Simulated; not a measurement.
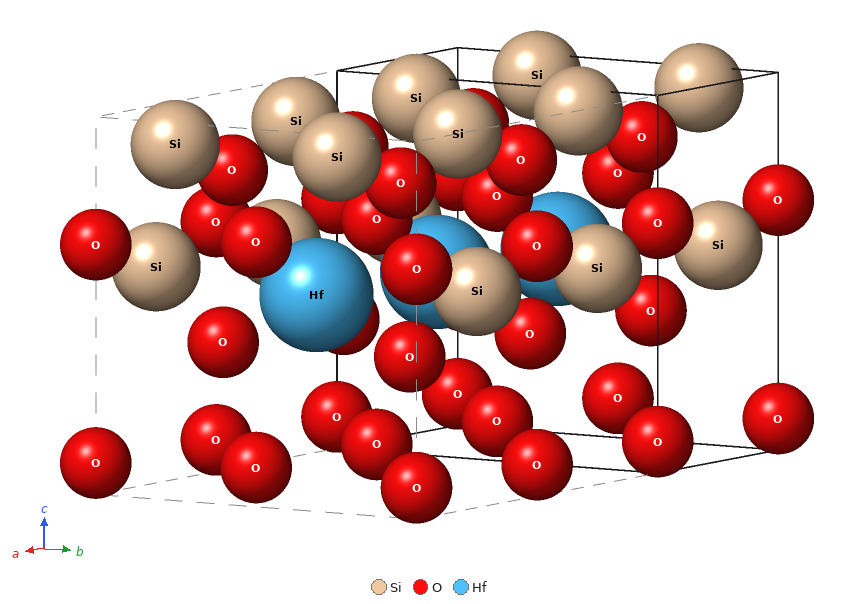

Structure drawing (spheres-only), viewed from a general direction. The structure is repeated 3×1×1 times; solid lines mark one conventional unit cell.

HfSi3O8, space group Pmm2 (No. 25), a = 3.44 Å, b = 5.81 Å, c = 5.82 Å, α = 90.00°, β = 90.00°, γ = 90.00°.

The calculation: difference of finished runs, DFT, PBE, plane waves, PAW, with a basis cut at 420 eV.

> What is the electronic character?

An insulator at this level, with a gap of 3.93 eV.

The model was built from a structure type filled with these elements by a generator (whether the compound takes this form wasn't checked). Earlier steps of the study may have refined or changed the cell and positions. It was run through an electronic-structure code as a DFT input.
